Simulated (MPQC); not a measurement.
# Two attempts at AgI (SMILES [Ag][I])

Wanted: a single-point energy of AgI, B1LYP/STO-3G.

Program for the calculation: MPQC 2.3.1.

### 1 Starting point

AgI has 2 atoms, charge 0, and is taken as a singlet. As SMILES, `[Ag][I]`. The bond length is the measured one.

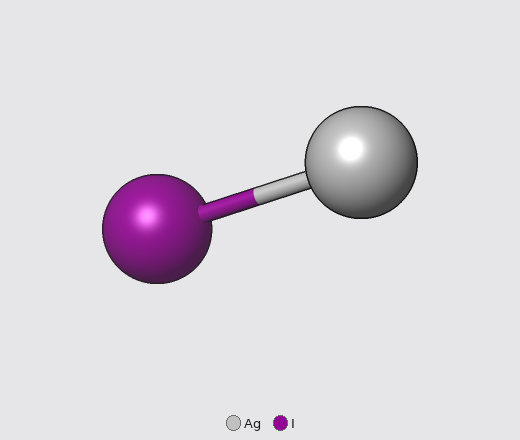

The structure, seen from a chosen angle (silver light grey, iodine purple).

### 2 The input as first written

File mol.in:

```
molecule<Molecule>: (
   symmetry = c1
   unit = angstrom
   { atoms geometry } = {
      Ag [ 0.000000 0.000000 0.000000 ]
      I  [ 0.000000 0.000000 2.544621 ]
   }
)
basis<GaussianBasisSet>: (
   name = "STO-G"
   molecule = $:molecule
   basisdir = "."
   puream = yes
)
mpqc: (
   checkpoint = no
   savestate = no
   restart = no
   do_energy = yes
   do_gradient = no
   optimize = no
   mole<CLKS>: (
      molecule = $:molecule
      basis = $:basis
      total_charge = 0
      memory = 1000000000
      print_evals = yes
      maxiter = 65
      functional<SumDenFunctional>: (
         a0 = 0.25
         coefs = [ 0.75 0.75 1 ]
         funcs: [ <SlaterXFunctional>: () <Becke88XFunctional>: () <LYPCFunctional>: () ]
      )
      integrator<RadialAngularIntegrator>: ( grid = coarse )
   )
)
```

On the command line:

```
mpqc -o mol.out mol.in
```

Log:

```text
MPQC: Massively Parallel Quantum Chemistry
                                   Version 2.3.1

  Using IntegralV3 by default for molecular integrals evaluation

  GaussianBasisSet::count_shells_ couldn't find ":basis:silver:STO-G":
  PrefixKeyVal: error: "The keyword was not found."
    prefix:
      "basis"
    keyval:
    ParsedKeyVal: error: "The keyword was not found."
ERROR: EXCEPTION RAISED:
GaussianBasisSet::count_shells_ -- couldn't find the basis set
terminate called after throwing an instance of 'std::runtime_error'
```

Wall time 0.06 s (1 thread of Arm Neoverse V1, shared host).

### 3 Diagnosis

The program refused the input.

The telling line is `GaussianBasisSet::count_shells_ -- couldn't find the basis set`. Cause: the input names a basis that the program doesn't know. To mend it: basis set STO-3G in place of STO-G.

### 4 The mended input

File mol.in:

```
% AgI
molecule<Molecule>: (
    symmetry = c1
    unit = angstrom
    { atoms geometry } = {
        Ag [ 0.000000     0.000000     0.000000 ]
        I  [ 0.000000     0.000000     2.544621 ]
    }
)
basis<GaussianBasisSet>: (
    name = "STO-3G"
    molecule = $:molecule
    basisdir = "."
    puream = yes
)
mpqc: (
    checkpoint = no
    savestate = no
    restart = no
    do_energy = yes
    do_gradient = no
    optimize = no
    mole<CLKS>: (
        molecule = $:molecule
        basis = $:basis
        total_charge = 0
        memory = 1000000000
        print_evals = yes
        maxiter = 60
        functional<SumDenFunctional>: (
            a0 = 0.25
            coefs = [ 0.75 0.75 1 ]
            funcs: [ <SlaterXFunctional>: () <Becke88XFunctional>: () <LYPCFunctional>: () ]
        )
        integrator<RadialAngularIntegrator>: ( grid = coarse )
    )
)
```

The basis set STO-3G is read from a file made from the Basis Set Exchange's data (not shown).

On the command line:

```
mpqc -o mol.out mol.in
```

Log:

```text
MPQC: Massively Parallel Quantum Chemistry
[...]
  CLSCF::init: total charge = 0
[...]
  nbasis = 54
[...]
  WARNING: BeckeIntegrationWeight usually uses the atomic maximum
           probability radius, however this is not available for
[...]
  Integrated electron density error = 0.001970712004
  iter     1 energy = -11999.6097478907 delta = 4.76443e-01
[...]
  Integrated electron density error = -0.000214758359
  iter     9 energy = -12001.3916622674 delta = 5.65739e-04
  Integrated electron density error = -0.000214614545
  iter    10 energy = -12001.3916648784 delta = 1.04745e-04
  Integrated electron density error = -0.000214618855
  iter    11 energy = -12001.3916638489 delta = 1.31886e-05
  Integrated electron density error = -0.000214619101
  iter    12 energy = -12001.3916638459 delta = 1.59959e-06
[...]
  LUMO is    51   A =  -0.015564
  total scf energy = -12001.3916638459
Value of the MolecularEnergy: -12001.3916638459
[...]
        symmetry = c1
[...]
```

Run time: 3.9 s. Hardware: 1 thread of Arm Neoverse V1, shared host.

### 5 Results

Level: B1LYP/STO-3G.

```
     quantity            value
 total energy  -12001.39166 Eh
  HOMO energy         -2.90 eV
  LUMO energy         -0.42 eV
HOMO–LUMO gap          2.48 eV
```

Relativity is left out although the molecule holds a heavy atom.
